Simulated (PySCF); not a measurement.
# C2H10OSi4 (SMILES C#C[SiH2][SiH2][SiH2]O[SiH3]): what the fields show

```xyz
17

C    -4.2684    0.7438    1.1278
C    -3.1825    0.8959    0.6334
Si   -1.5046    1.0841   -0.1300
Si   -0.6758   -0.9800   -0.8160
Si    1.1556   -1.7561    0.3487
O     2.3277   -0.6389    0.1627
Si    3.1205    0.7225   -0.1766
H    -5.2201    0.6210    1.5609
H    -0.6775    1.7245    0.9072
H    -1.6940    2.0785   -1.1992
H    -1.7494   -1.9900   -0.7662
H    -0.3804   -0.8861   -2.2614
H     1.7985   -2.9947   -0.1032
H     0.9653   -1.8470    1.8025
H     2.5483    1.2679   -1.4092
H     4.5183    0.3355   -0.3412
H     2.9113    1.6312    0.9488
```

Geometry: GFN2-xTB.

Theory: wB97X-D/def2-SVPD, SCF density, gas phase in PySCF 2.14.0.

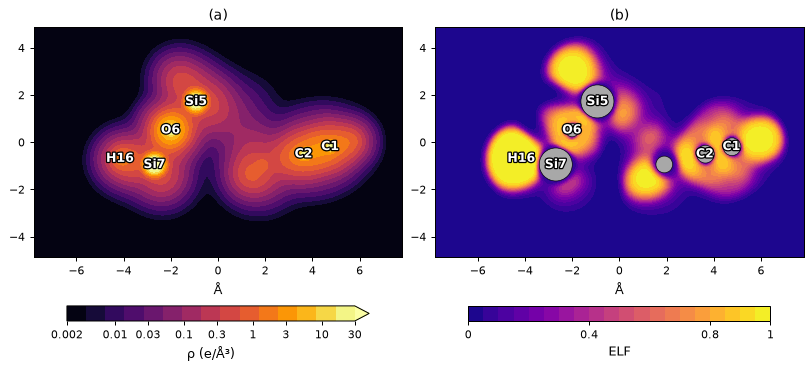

Figure 1. (a) total electron density; (b) electron localisation function on the plane of atoms O6, Si7 and H16. Grey discs cover the atomic cores in the ELF map.

What do the fields say about this system?

The plane passes through C, Si, O and H nuclei.
C–C (1.20 Å): the density is about 2.7 e/Å³ at the midpoint; the ELF peaks at about 0.85 between the atoms: a multiple bond.
Si–O (1.61 Å): the density is about 1.1 e/Å³ at the midpoint; the ELF peaks at about 0.85 between the atoms: a short, strongly polar bond.
Si–H (1.46 Å): ρ is about 0.81 e/Å³ halfway; the ELF climbs to about 1 towards the hydrogen, as it does in any bond to H.

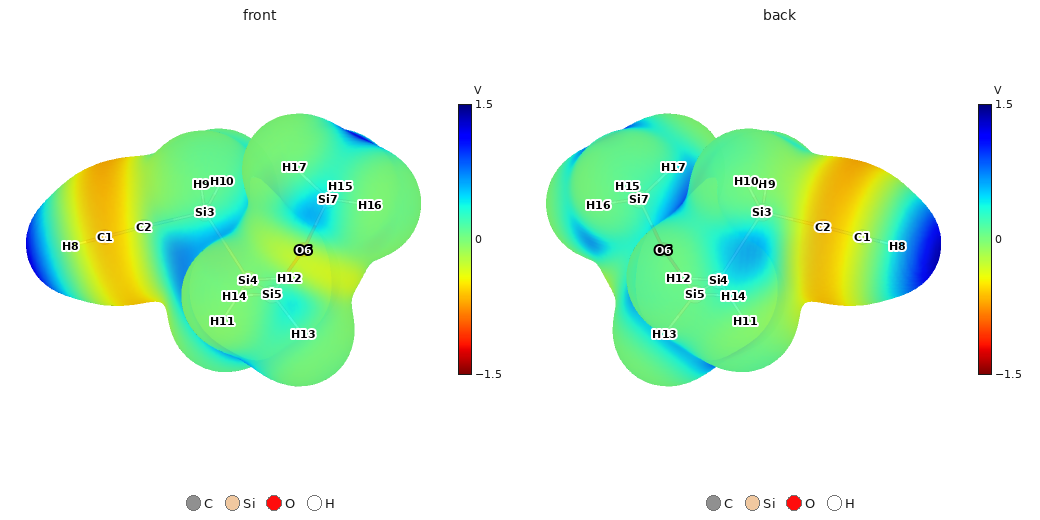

Figure 2. The molecular electrostatic potential painted on the density surface at 0.001 e/bohr³, seen from the front and from behind; red is negative and blue positive.

Which sites attract a positive test charge, and which a negative one?

A positive charge is drawn to the negative regions and a negative charge to the positive ones. The most negative region (about −0.7 V) lies over C1 and C2, the most positive (about +1.3 V) over Si7 and H8.

Run time: the TDDFT wB97X-D/def2-SVPD run behind this (17 atoms in its input) needed 83 s of wall time on one thread of Arm Neoverse V1, with a peak memory of 1.1 GiB. The host was shared, so the time is rough.
